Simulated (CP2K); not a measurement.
**CH7F2NSi2 (SMILES C[SiH2]N[SiH](F)F): GFN1-xTB**

What is the energy change on altering one bond length of CH7F2NSi2 at GFN1-xTB? 

The results are computed with CP2K 2026.2.

## Step 1: The molecule

The species is CH7F2NSi2 (13 atoms), meant as a singlet with charge 0. As SMILES, `C[SiH2]N[SiH](F)F`. The shape comes from a force field and isn't a relaxed structure. This is one conformer, not always the lowest.

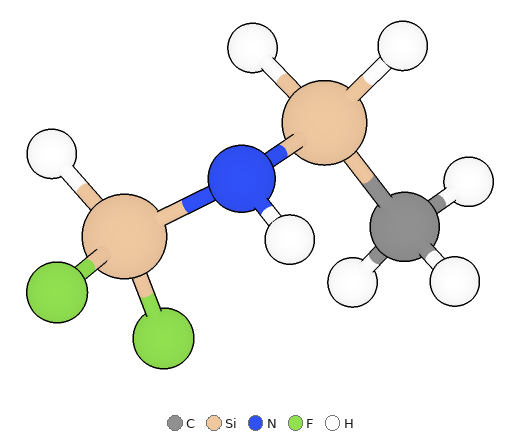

Viewed from a chosen angle; carbon grey, silicon light orange, nitrogen blue, fluorine green, hydrogen white.

## Step 2: Energy and forces at GFN1-xTB

Contents of molecule.xyz:

```xyz
13

C      0.115400    -0.938600    -1.565200
Si     1.058100    -0.052500    -0.266300
N      0.327600    -0.056700     1.263100
Si    -0.946000     1.029200     1.328900
F     -1.598100     0.863300     2.806800
F     -2.048800     0.540600     0.261700
H     -0.113500    -1.959800    -1.264100
H     -0.837600    -0.464500    -1.841300
H      0.749000    -1.030500    -2.521500
H      1.348300     1.395400    -0.699500
H      2.366100    -0.684100    -0.091900
H     -0.005100    -1.032300     1.451100
H     -0.530200     2.429200     1.103300
```

Contents of calc.inp:

```
&GLOBAL
    PROJECT calc
    RUN_TYPE ENERGY_FORCE
    PRINT_LEVEL MEDIUM
&END GLOBAL

&FORCE_EVAL
    METHOD QS
    &DFT
        CHARGE 0
        MULTIPLICITY 1
        &QS
            METHOD XTB
            EPS_DEFAULT 1.0E-10
            &XTB
                GFN_TYPE 1
                CHECK_ATOMIC_CHARGES F
            &END XTB
        &END QS
        &POISSON
            PERIODIC NONE
            POISSON_SOLVER ANALYTIC
        &END POISSON
        &SCF
            SCF_GUESS ATOMIC
            EPS_SCF 1.0E-07
            MAX_SCF 30
            &OT ON
                MINIMIZER DIIS
                PRECONDITIONER FULL_ALL
            &END OT
            &OUTER_SCF
                EPS_SCF 1.0E-07
                MAX_SCF 8
            &END OUTER_SCF
        &END SCF
        &PRINT
            &MOMENTS
                PERIODIC F
                REFERENCE COM
                MAX_MOMENT 1
            &END MOMENTS
            &MO_CUBES
                NLUMO 1
                NHOMO -1
                WRITE_CUBE F
            &END MO_CUBES
            &HIRSHFELD OFF
            &END HIRSHFELD
        &END PRINT
    &END DFT
    &SUBSYS
        &CELL
            ABC [angstrom] 14.4 14.4 15.3
            PERIODIC NONE
        &END CELL
        &TOPOLOGY
            COORD_FILE_NAME molecule.xyz
            COORD_FILE_FORMAT XYZ
            &CENTER_COORDINATES
            &END CENTER_COORDINATES
        &END TOPOLOGY
    &END SUBSYS
    &PRINT
        &FORCES ON
        &END FORCES
    &END PRINT
&END FORCE_EVAL
```

Launch:

```bash
$ OMP_NUM_THREADS=1 cp2k.psmp -i calc.inp -o calc.out
```

Output:

```text
CP2K| version string:                                       CP2K version 2026.2
[...]
 GLOBAL| Method name                                                        CP2K
[...]
 GLOBAL| Run type                                                   ENERGY_FORCE
[...]
                             - Atoms:                                         13
[...]
                             - Spherical basis functions:                     48
[...]
 Number of electrons:                                                         38
[...]
     1 OT DIIS     0.15E+00    0.0     0.11369767       -23.0885566357 -2.31E+01
[...]
    14 OT DIIS     0.15E+00    0.0     0.00000008       -23.2878229906 -3.36E-12
  *** SCF run converged in    14 steps ***
[...]
 TB_DIPOLE| Moment [Debye]          0.92863899      -0.32954033      -0.87665368
 TB_DIPOLE| Derivative [a.u.]       0.00000000       0.00000000       0.00000000
[...]
 ENERGY| Total FORCE_EVAL ( QS ) energy [hartree]            -23.287822990609573
 FORCES| Atomic forces [hartree/bohr]
 FORCES|   Atom     x               y               z               |f|
 FORCES|      1  5.67537612E-03 -8.01752640E-03 -3.92654995E-02   4.04755491E-02
 FORCES|      2  4.60246288E-02  3.05539118E-02 -1.39621058E-02   5.69802456E-02
 FORCES|      3  3.66248294E-03 -4.08138576E-02  1.43348711E-02   4.34128239E-02
 FORCES|      4 -3.26084245E-02  2.78259773E-02  1.66581412E-02   4.59900862E-02
 FORCES|      5  2.13552604E-03  6.20642430E-03 -1.65316738E-02   1.77869731E-02
 FORCES|      6 -1.54683696E-03  1.01861175E-02  8.46716492E-03   1.33357631E-02
 FORCES|      7 -2.80497359E-03 -5.29667746E-03 -1.30048077E-03   6.13301876E-03
 FORCES|      8  2.82653460E-03 -2.94864406E-03 -2.36299148E-03   4.71884820E-03
 FORCES|      9 -1.85542510E-02  1.15328667E-03  1.93227800E-02   2.68134319E-02
 FORCES|     10 -4.43538635E-03 -1.99882560E-02  6.04695648E-03   2.13487403E-02
 FORCES|     11 -7.63351874E-04 -3.39385947E-04 -1.50449799E-03   1.72087277E-03
 FORCES|     12  9.51898109E-03  1.67738265E-02  6.16356405E-03   2.02475129E-02
 FORCES|     13 -9.13030534E-03 -1.52951966E-02  3.93377154E-03   1.82422606E-02
[...]
```

Wall time 1.3 s (1 thread of Intel Xeon 6975P-C (Granite Rapids), shared host); peak memory 0.2 GiB.

## Step 3: The distorted shape, same level

Contents of molecule.xyz:

```xyz
13

C      0.052046    -0.929411    -1.469579
Si     0.994746    -0.043311    -0.170679
N      0.264246    -0.047511     1.358721
Si    -1.009354     1.038389     1.424521
F     -1.661454     0.872489     2.902421
F     -2.112154     0.549789     0.357321
H     -0.176854    -1.950611    -1.168479
H     -0.900954    -0.455311    -1.745679
H      0.749000    -1.030500    -2.521500
H      1.284946     1.404589    -0.603879
H      2.302746    -0.674911     0.003721
H     -0.068454    -1.023111     1.546721
H     -0.593554     2.438389     1.198921
```

Contents of job.inp:

```
&GLOBAL
  PROJECT_NAME job
  RUN_TYPE ENERGY_FORCE
  PRINT_LEVEL MEDIUM
&END

&FORCE_EVAL
  METHOD QS
  &DFT
    # Quickstep
    &QS
      METHOD XTB
      EPS_DEFAULT 1.0E-10
      &XTB
        GFN_TYPE 1
        CHECK_ATOMIC_CHARGES F
      &END
    &END
    &POISSON
      PERIODIC NONE
      POISSON_SOLVER ANALYTIC
    &END
    # SCF settings
    &SCF
      SCF_GUESS ATOMIC
      EPS_SCF 1.0E-07
      MAX_SCF 30
      &OT
        MINIMIZER DIIS
        PRECONDITIONER FULL_ALL
      &END
      &OUTER_SCF
        EPS_SCF 1.0E-07
        MAX_SCF 8
      &END
    &END
    &PRINT
      &MOMENTS
        PERIODIC F
        REFERENCE COM
        MAX_MOMENT 1
      &END
      &MO_CUBES
        NLUMO 1
        NHOMO -1
        WRITE_CUBE F
      &END
      &HIRSHFELD OFF
      &END
    &END
  &END
  &SUBSYS
    &CELL
      ABC 14.4 14.4 15.4
      PERIODIC NONE
    &END
    &TOPOLOGY
      COORD_FILE_NAME molecule.xyz
      COORD_FILE_FORMAT XYZ
      &CENTER_COORDINATES
      &END
    &END
  &END
  # extra output
  &PRINT
    &FORCES ON
    &END
  &END
&END
```

Launch:

```bash
$ OMP_NUM_THREADS=1 cp2k.psmp -i job.inp -o job.out
```

Output:

```text
CP2K| version string:                                       CP2K version 2026.2
[...]
 GLOBAL| Method name                                                        CP2K
[...]
 GLOBAL| Run type                                                   ENERGY_FORCE
[...]
                             - Atoms:                                         13
[...]
                             - Spherical basis functions:                     48
[...]
 Number of electrons:                                                         38
[...]
     1 OT DIIS     0.15E+00    0.0     0.11362584       -23.0790302947 -2.31E+01
[...]
    29 OT DIIS     0.15E+00    0.0     0.00000007       -23.2778039011 -8.85E-13
  *** SCF run converged in    29 steps ***
[...]
 TB_DIPOLE| Moment [Debye]          0.90003812      -0.33038051      -0.84889649
 TB_DIPOLE| Derivative [a.u.]       0.00000000       0.00000000       0.00000000
[...]
 ENERGY| Total FORCE_EVAL ( QS ) energy [hartree]            -23.277803901111156
 FORCES| Atomic forces [hartree/bohr]
 FORCES|   Atom     x               y               z               |f|
 FORCES|      1  2.20221456E-02 -9.91051203E-03 -6.31002761E-02   6.75635848E-02
 FORCES|      2  4.66627663E-02  3.01795836E-02 -1.59205633E-02   5.78073124E-02
 FORCES|      3  3.49439192E-03 -4.10109684E-02  1.41220773E-02   4.35148638E-02
 FORCES|      4 -3.25754400E-02  2.78671536E-02  1.66770384E-02   4.59984907E-02
 FORCES|      5  2.14887809E-03  6.20234612E-03 -1.65445968E-02   1.77991701E-02
 FORCES|      6 -1.54368929E-03  1.01476014E-02  8.41288584E-03   1.32715274E-02
 FORCES|      7 -1.62604408E-03 -5.31223450E-03 -3.25774250E-03   6.44024385E-03
 FORCES|      8  3.97985613E-03 -3.18184027E-03 -4.13471280E-03   6.56195186E-03
 FORCES|      9 -3.76588995E-02  3.91600581E-03  4.90408147E-02   6.19558659E-02
 FORCES|     10 -4.49599472E-03 -2.00126498E-02  6.04113915E-03   2.13825977E-02
 FORCES|     11 -8.21243380E-04 -3.66394368E-04 -1.47368858E-03   1.72639612E-03
 FORCES|     12  9.54595062E-03  1.67842252E-02  6.20273019E-03   2.02807606E-02
 FORCES|     13 -9.13267769E-03 -1.53023163E-02  3.93489455E-03   1.82496597E-02
[...]
```

Run time: 1.4 s. Hardware: 1 thread of Intel Xeon 6975P-C (Granite Rapids), shared host; peak memory 0.2 GiB.

## Step 4: Outcome

At GFN1-xTB:

```
                                                         quantity          value
                                        first shape: total energy   -23.28782 Eh
           first shape: dipole moment (from atomic charges alone)         1.32 D
                                         first shape: HOMO energy      -11.36 eV
                                   first shape: dispersion energy  -13.05 kJ/mol
                            first shape: largest force on an atom     2.930 eV/Å
                                    distorted shape: total energy   -23.27780 Eh
       distorted shape: dipole moment (from atomic charges alone)         1.28 D
                                     distorted shape: HOMO energy      -11.37 eV
                               distorted shape: dispersion energy  -13.04 kJ/mol
                        distorted shape: largest force on an atom     3.474 eV/Å
energy change with the C1–H9 bond stretched from 1.151 to 1.266 Å       0.273 eV
```

**Reading.** With the C1–H9 bond stretched from 1.151 to 1.266 Å the energy rises by 0.27 eV (26.3 kJ/mol). The first shape isn't relaxed at this level, so the change isn't measured from a minimum. The largest force (first shape) is 2.93 eV/Å: the shape isn't a stationary point for this species at this level. The dipole (first shape) comes from point charges on the atoms alone, without atomic dipoles, so it is partial. The dipole (distorted shape) comes from point charges on the atoms alone, without atomic dipoles, so it is partial.
